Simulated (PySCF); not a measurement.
## Excited-state calculation of C4H6F2O

C4H6F2O, computed with TDDFT mPW1PW91/def2-SVPD, vertical, gas phase, core orbitals frozen in the response (PySCF 2.14.0).

The run did not end well. The geometry comes from this level: GFN2-xTB.

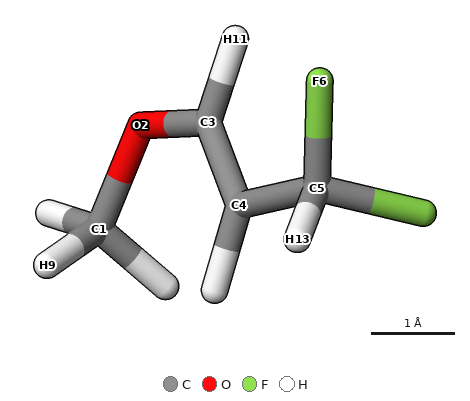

*The structure as given in the input (stick view, seen at a tilt; atoms are numbered from 1 in the order of the input).*

Bond lengths as drawn: C–C 1.33 to 1.49 Å, C–F 1.36 to 1.37 Å, C–H 1.08 to 1.10 Å and C–O 1.34 to 1.41 Å.

The input:
```
{"job": {"kind": "uv", "xc": "mPW1PW91", "basis": "def2-SVPD", "nstates": 6, "ntriplets": 2, "tda": false, "scf": {"max_cycle": 8, "diis": false}}, "charge": 0, "multiplicity": 1}
C     -2.206866     0.265467    -0.066103
O     -1.247183     1.086703     0.565023
C      0.037760     0.729357     0.480301
C      0.561464    -0.349552    -0.099495
C      2.034811    -0.585380    -0.123819
F      2.684296     0.103256     0.846341
F      2.583263    -0.160908    -1.302803
H     -3.168353     0.748029     0.096908
H     -2.218382    -0.735516     0.374778
H     -2.013345     0.186638    -1.139586
H      0.665853     1.448151     0.990978
H     -0.022595    -1.087096    -0.623396
H      2.304889    -1.648661    -0.016855
```

The first line tells a small driver script what to run in PySCF; the rest is the geometry in Å.

Hardware: 1 CPU thread, shared host.

Launched with:
```bash
OMP_NUM_THREADS=1 python <driver script> task.json out
```

Log:
```
final grid: 111480 points
cycle   1  E = -430.4100487658  dE =  9.315e-01  |g| = 7.475e-01  |ddm| = 5.394e+00
cycle   2  E = -430.3079602672  dE =  1.021e-01  |g| = 1.091e+00  |ddm| = 1.856e+00
cycle   3  E = -430.1009286402  dE =  2.070e-01  |g| = 1.538e+00  |ddm| = 2.372e+00
cycle   4  E = -428.9841468585  dE =  1.117e+00  |g| = 2.840e+00  |ddm| = 4.402e+00
cycle   5  E = -424.8841963285  dE =  4.100e+00  |g| = 4.952e+00  |ddm| = 7.376e+00
cycle   6  E = -377.7726491770  dE =  4.711e+01  |g| = 1.041e+01  |ddm| = 4.037e+01
cycle   7  E = -187.4354019386  dE =  1.903e+02  |g| = 2.137e+01  |ddm| = 1.305e+02
cycle   8  E = -199.3184551519  dE = -1.188e+01  |g| = 1.752e+01  |ddm| = 1.543e+02
SCF not converged, last energy = -199.3184551519
```

Outcome:

```tsv
quantity	value
outcome	not converged
total energy	−199.318455 hartree
HOMO	−122.59 eV
LUMO	−121.82 eV
dipole moment	411.89 D
wall time	20 s
peak memory	0.71 GiB
```

What went wrong:

Some settings of this run were drawn to be unusual or wrong. The run did not converge. At least one of its steps failed, so the values that rest on that step are not results.

Hardware used: one thread of Intel Xeon Platinum 8488C. The machine was shared with other jobs.
